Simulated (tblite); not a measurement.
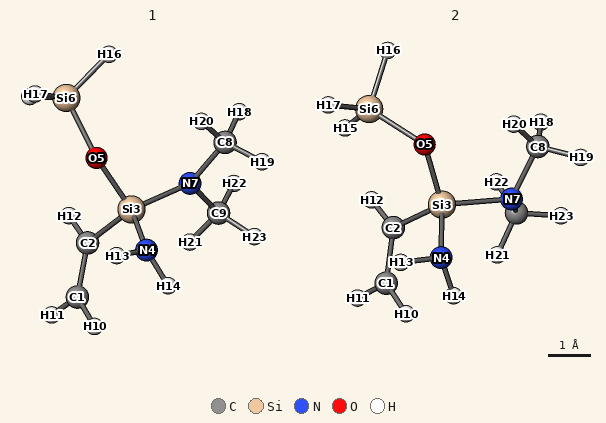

Two geometries of C$_{4}$H$_{14}$N$_{2}$OSi$_{2}$, drawn at one scale. One is the start of a relaxation, the other its converged end. Style: ball-and-stick. Shown at a tilt.

Theory: GFN2-xTB geometry optimisation, gas phase (tblite 0.8.0). 

> Which of the two is the end point?

Structure 1 is the relaxed one. The largest move after the best rigid fit is that of H22, 0.98 Å. By element the largest moves are H 0.98 Å, O 0.74 Å, N 0.69 Å, C 0.43 Å, Si 0.34 Å. Near-neighbour distances that change, for instance: O5–Si6 1.687 → 1.612 Å, Si3–N7 1.776 → 1.720 Å, Si3–N4 1.780 → 1.731 Å, N4–H14 1.055 → 1.006 Å. Among the angles between lasting bonds that change: Si3–O5–Si6 117.8° → 151.6°, C2–Si3–N4 106.5° → 116.5°, Si3–N4–H14 108.9° → 118.7°. Groups turn about Si3–O5 by about 65°, O5–Si6 by about 55°. The energy falls by 27.1 kcal/mol in 113 geometry steps. The run took 2.1 s on 1 thread of Arm Neoverse N1, on a shared host.
